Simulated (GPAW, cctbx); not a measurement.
# Spherical atoms fitted to a bonded crystal: Ca₃SnO

Ca₃SnO, cubic, space group Pm3̄m (No. 221); a = 4.852 Å. X-ray intensities were simulated from a density by PBE in GPAW (a 550 eV cutoff and 5 × 5 × 5 k-points), with known thermal motion and noise (60,000 counts for the strongest reflection, and 0.5 % on top), and then refined in cctbx with spherical atoms, as is usual. The goodness of fit tells how far the misfit exceeds the noise, for three ranges of the data; d is the spacing of the reflecting planes.

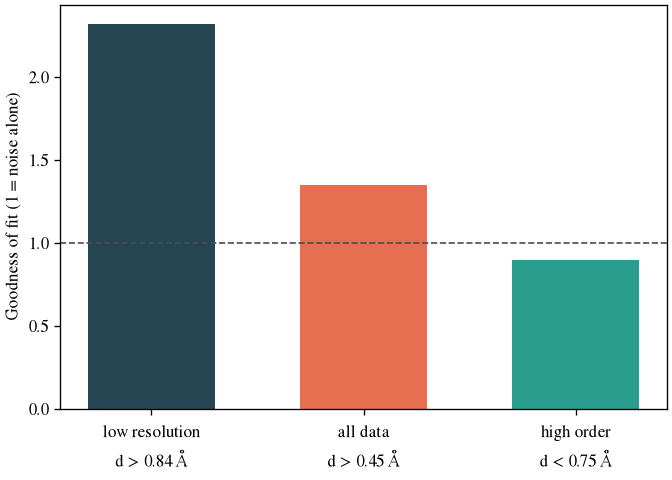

With the low-resolution data alone the goodness of fit is 2.3, with the high-order data 0.9. The shared and shifted outer electrons show at low angles; at high angles the cores do nearly all of the scattering, and they stay spherical. In all three fits the displacement parameters stay within 5 % or three standard uncertainties of the true ones.

Measured cost of the runs behind these results (Ca3SnO), on shared hosts:

| program | run | level | atoms | k-mesh | cutoff | hardware | runs | wall time |
| --- | --- | --- | --- | --- | --- | --- | --- | --- |
| GPAW | SCF and density | PBE | 5 | 5×5×5 | 550 eV | 4 MPI ranks of Intel Xeon at 2.60GHz (Ice Lake) | 1 | 10 s |
| cctbx | simulated reflections | – | – | – | – | 1 thread of Intel Xeon at 2.60GHz (Ice Lake) | 1 | 0.26 s |
| cctbx | refinement | – | – | – | – | 1 thread of Intel Xeon at 2.60GHz (Ice Lake) | 3 | 0.31 to 0.34 s each |

Each time is that of one step. Some steps read the files of earlier runs, which need not all be listed here.
